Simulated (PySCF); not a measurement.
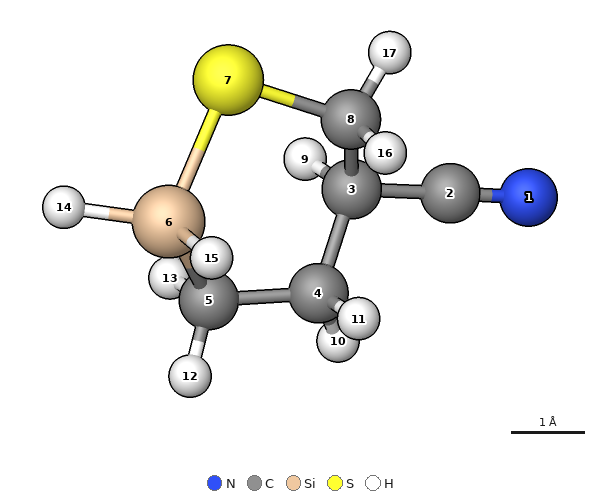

The structure (ball-and-stick view, seen at a tilt; atoms are numbered from 1 in the order of the input).

## Run report: C5H9NSSi, excited-state calculation

The run: excited-state calculation of C5H9NSSi. Method and program: TDDFT B3LYP/def2-SVPD, vertical, gas phase, core orbitals frozen in the response (PySCF 2.14.0).

The geometry comes from this level: GFN2-xTB. It belongs to a series of runs on one base structure; here: O replaced by S.

Input file
```
{"job": {"kind": "uv", "xc": "B3LYP", "basis": "def2-SVPD", "nstates": 8, "ntriplets": 3}, "charge": 0, "multiplicity": 1}
N      3.263976    -1.576070     0.185811
C      2.296769    -1.026735    -0.076596
C      1.064652    -0.334513    -0.384330
C     -0.106212    -1.114044     0.236996
C     -1.467583    -0.646108    -0.278510
Si    -1.804458     1.183049     0.122411
S     -0.064729     2.228332    -0.577768
C      1.192092     1.102545     0.126082
H      0.955194    -0.314775    -1.476291
H      0.025730    -2.175406     0.005740
H     -0.063392    -1.010802     1.324898
H     -2.240202    -1.279287     0.159048
H     -1.510961    -0.804189    -1.358995
H     -2.913677     1.742613    -0.627894
H     -1.902774     1.374593     1.569343
H      1.118010     1.135930     1.213490
H      2.150569     1.526900    -0.173344
```

The first line tells a small driver script what to run in PySCF; the rest is the geometry in Å.

Machine: 1 CPU thread, shared host.

Launch command:
```bash
OMP_NUM_THREADS=1 python <driver script> task.json out
```

The program's output
```
coarse grid: 15320 points
cycle   1  E = -937.8635238227  dE =  8.627e-01  |g| = 5.160e-01  |ddm| = 6.648e+00
cycle   2  E = -937.6971096672  dE =  1.664e-01  |g| = 1.010e+00  |ddm| = 2.228e+00
cycle   3  E = -937.9251694898  dE = -2.281e-01  |g| = 1.902e-01  |ddm| = 1.442e+00
cycle   4  E = -937.9333594197  dE = -8.190e-03  |g| = 5.120e-02  |ddm| = 3.051e-01
cycle   5  E = -937.9339844758  dE = -6.251e-04  |g| = 1.451e-02  |ddm| = 1.141e-01
cycle   6  E = -937.9340425319  dE = -5.806e-05  |g| = 3.066e-03  |ddm| = 4.276e-02
cycle   7  E = -937.9340450708  dE = -2.539e-06  |g| = 9.839e-04  |ddm| = 7.615e-03
final grid: 139056 points
cycle   8  E = -938.0532510729  dE = -5.149e-05  |g| = 4.306e-03  |ddm| = 1.511e-01
cycle   9  E = -938.0532469807  dE =  4.092e-06  |g| = 5.870e-03  |ddm| = 1.768e-02
cycle  10  E = -938.0532555840  dE = -8.603e-06  |g| = 1.499e-03  |ddm| = 9.712e-03
cycle  11  E = -938.0532560542  dE = -4.702e-07  |g| = 4.973e-04  |ddm| = 2.436e-03
cycle  12  E = -938.0532561066  dE = -5.234e-08  |g| = 9.974e-05  |ddm| = 9.805e-04
cycle  13  E = -938.0532561090  dE = -2.474e-09  |g| = 3.666e-05  |ddm| = 2.913e-04
cycle  14  E = -938.0532561094  dE = -3.583e-10  |g| = 7.380e-06  |ddm| = 7.641e-05
```

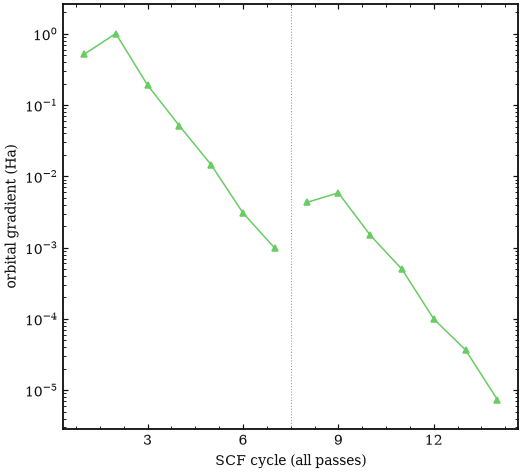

Convergence of the self-consistent field: orbital gradient against the SCF cycle. The dotted line marks the change from a coarse to the final integration grid. The first 7 cycles use a coarse grid, the final grid takes over at cycle 8, and the field converges after 14 cycles in all.

```
converged SCF energy = -938.0532561094

Static polarisability (au): isotropic 105.588, principal 84.544 101.981 130.241

Singlet excitations
state   eV       nm        f      main configurations
  1   5.4923    225.7   0.00236   H->L 0.83, H->L+1 0.10
  2   5.7324    216.3   0.01655   H->L+1 0.88, H->L 0.10
  3   6.1692    201.0   0.00935   H->L+2 0.92
  4   6.5652    188.9   0.00688   H->L+3 0.76, H->L+4 0.19
  5   6.6240    187.2   0.02027   H->L+4 0.73, H->L+3 0.16
  6   6.7220    184.4   0.00806   H->L+5 0.86
  7   6.8629    180.7   0.03029   H->L+6 0.88
  8   7.0208    176.6   0.01297   H-1->L 0.88

Triplet excitations (Tamm-Dancoff, eV): 5.0835 5.4365 6.0375
```

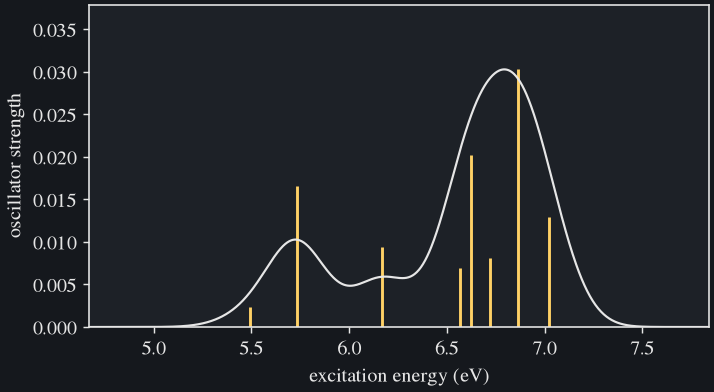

Computed excitations as sticks (degenerate states added up, dark ones marked on the axis), with a Gaussian envelope of 0.35 eV full width at half maximum, scaled to the tallest. Of the 8 states the lowest lies at 5.49 eV (f = 0.002); the strongest line is at 6.86 eV, or 181 nm (f = 0.030).

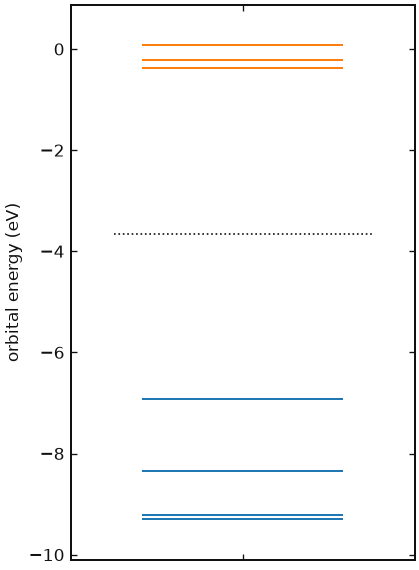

Orbital energies near the frontier; the dotted line parts filled from empty levels, and levels within 0.02 eV of each other stand side by side. Highest filled −6.93 eV, lowest empty −0.37 eV, 6.56 eV apart.

Summary

```json
{"quantity": "outcome", "value": "converged"}
{"quantity": "total energy", "value": "−938.053256 hartree"}
{"quantity": "HOMO", "value": "−6.93 eV"}
{"quantity": "LUMO", "value": "−0.37 eV"}
{"quantity": "dipole moment", "value": "3.66 D"}
{"quantity": "mean polarisability", "value": "105.59 a.u."}
{"quantity": "lowest singlet excitation", "value": "5.49 eV"}
{"quantity": "wall time", "value": "2.3 min"}
{"quantity": "peak memory", "value": "1.1 GiB"}
```

Hardware: one thread of Intel Xeon at 2.5 GHz. The machine was shared with other jobs.
